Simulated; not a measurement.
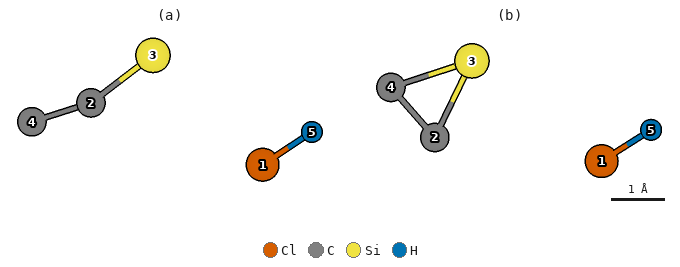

The structure of C2HClSi before (left) and after (right) a relaxation, at one scale.

The picture is a ball-and-stick view, seen at a tilt.



Computed with RKS PBE0-D4/def2-TZVP. Settings: force threshold 0.005 eV/Å; at most 200 steps.

**Describe what moved and what it gained.**

The largest move after the best rigid fit is that of C4, 0.86 Å. By element the largest moves are C 0.86 Å, Si 0.45 Å, Cl 0.07 Å, H 0.04 Å. Among the contacts that change: Si3–C4 2.986 → 1.816 Å, Cl1–Si3 2.930 → 3.095 Å, C2–Si3 1.725 → 1.881 Å, C2–C4 1.298 → 1.264 Å. New bonds form, among them: Si3–C4 (2.99 → 1.82 Å). Bond angles that change, for instance: Si3–C2–C4 161.8° → 67.3°. Over 36 accepted moves (43 points after the start) the energy falls by 17.5 kJ/mol. The largest force component goes from 1.6 to 0.0012 eV/Å. The line search rejected the trial steps at points 13, 17, 26, 32, 34, 36, 38 of the run, counted from 0. The forces were under the threshold at step 33 (counted from 0), but the run went on from there.

Limits of the set-up: the start holds two separate molecules, 2.9 Å apart at their closest, whose relative position is a soft coordinate.

The PBE0-D4/def2-TZVP run behind this (5 atoms in its input) took 99 s of wall time on 2 threads of Arm Neoverse V2. The command was `dft run in.yaml --threads 2 --pin off --events-out ev --progress --plain --max-ram 4352MiB`. The host was shared with other jobs. The program was a development build.
